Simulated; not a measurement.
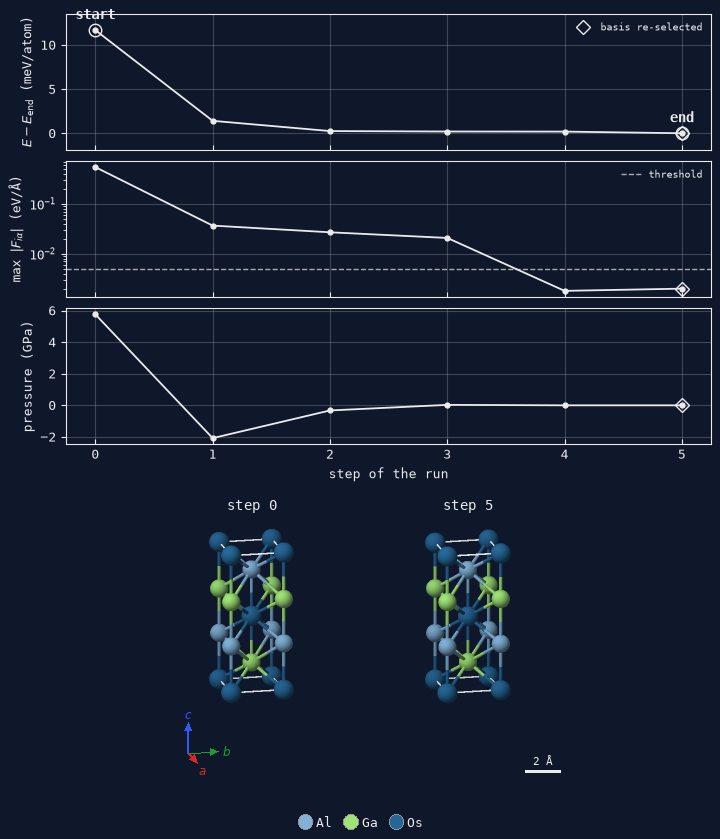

First and last geometry of a relaxation of solid AlGaOs (a generated structure, set up in I4mm), with the history of the run. A ball-and-stick model of the conventional cell (2 times the calculation's cell), seen slightly off an axis. Lengths and directions refer to the drawn axes.

All numbers below come from an electronic-structure code, DFT PBE, scalar-relativistic, plane waves, PAW. Settings: plane-wave cutoff 420 eV; k-point mesh 16 × 16 × 16; occupations gaussian; smearing width 0.01 eV; no spin polarisation; cell and atoms relaxed; force threshold 0.005 eV/Å; at most 80 steps.

What do the curves and the structures tell?

Answer. It converged. The Ga atom moves most relative to the cell: 0.030 Å along +c. By element the largest moves are Ga 0.030 Å, Os 0.017 Å, Al 0.013 Å. Cell: a = b 3.162 → 3.208 Å (+1.5 %), c 8.320 → 8.294 Å (−0.3 %). Volume +2.6 %. Among the contacts that change: Ga–Os 2.818 → 2.761 Å, Ga–Os 2.608 → 2.658 Å, Al–Ga 2.684 → 2.719 Å, Al–Os 2.608 → 2.632 Å. The space group stays I4mm (No. 107). After 4 accepted moves (5 points after the start) the energy has fallen by 11.7 meV per atom. The largest force component goes from 0.55 to 0.002 eV/Å. The pressure goes from 5.75 to −0.01 GPa. At 1 point the geometry stayed and the basis and grid were re-selected for the new cell (energy shift of 0.2 meV per atom at most each time). The run took about 2.7 core-minutes on a shared host.

```json
{"step": "0", "E − E(0), meV/atom": "0.00", "largest force component, eV/Å": "0.5472", "pressure, GPa": "5.75", "volume, Å³/atom": "13.862", "note": ""}
{"step": "1", "E − E(0), meV/atom": "-10.27", "largest force component, eV/Å": "0.0367", "pressure, GPa": "-2.08", "volume, Å³/atom": "14.393", "note": ""}
{"step": "2", "E − E(0), meV/atom": "-11.43", "largest force component, eV/Å": "0.0270", "pressure, GPa": "-0.33", "volume, Å³/atom": "14.253", "note": ""}
{"step": "3", "E − E(0), meV/atom": "-11.48", "largest force component, eV/Å": "0.0208", "pressure, GPa": "0.02", "volume, Å³/atom": "14.226", "note": ""}
{"step": "4", "E − E(0), meV/atom": "-11.49", "largest force component, eV/Å": "0.0018", "pressure, GPa": "-0.01", "volume, Å³/atom": "14.227", "note": ""}
{"step": "5", "E − E(0), meV/atom": "-11.68", "largest force component, eV/Å": "0.0020", "pressure, GPa": "-0.01", "volume, Å³/atom": "14.227", "note": "same geometry, new basis"}
```
